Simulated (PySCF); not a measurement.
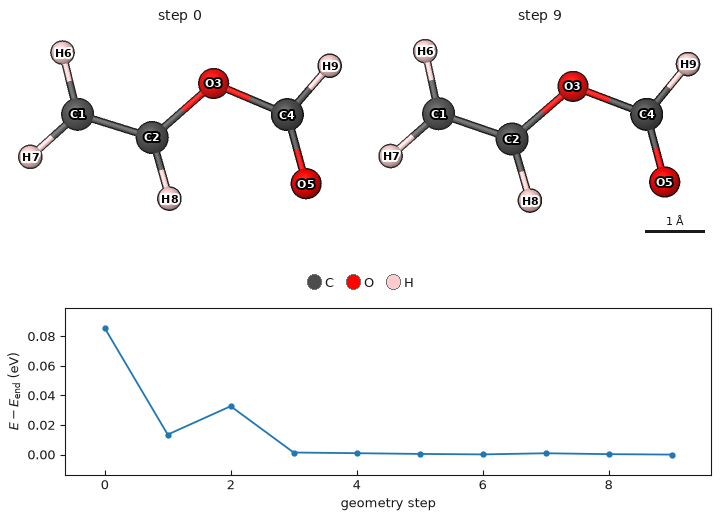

First and last geometry of a relaxation of C$_{3}$H$_{4}$O$_{2}$, with the history of the run. A ball-and-stick model, seen face on.

The start comes from MMFF94s.

Level of theory: PBE0-D3(BJ)/def2-SVP geometry optimisation, gas phase in PySCF 2.14.0, density-fitted response routines. 

Question: Read the history and describe the run.

Answer: It converged. Over 9 geometry steps the energy falls by 0.086 eV. The largest moves after the best rigid fit, 0.052 Å, are those of O3 and H6. By element the largest moves are O 0.052 Å, H 0.051 Å, C 0.026 Å. Near-neighbour distances that change, for instance: C4–O5 1.222 → 1.194 Å, O3–C4 1.367 → 1.345 Å, C2–O3 1.394 → 1.373 Å, C1–H6 1.085 → 1.092 Å. Bond angles that change, for instance: C2–O3–C4 115.8° → 118.4°, O3–C4–O5 128.2° → 125.8°, C1–C2–H8 123.1° → 125.3°. The run took roughly 20 core-seconds on a shared host.
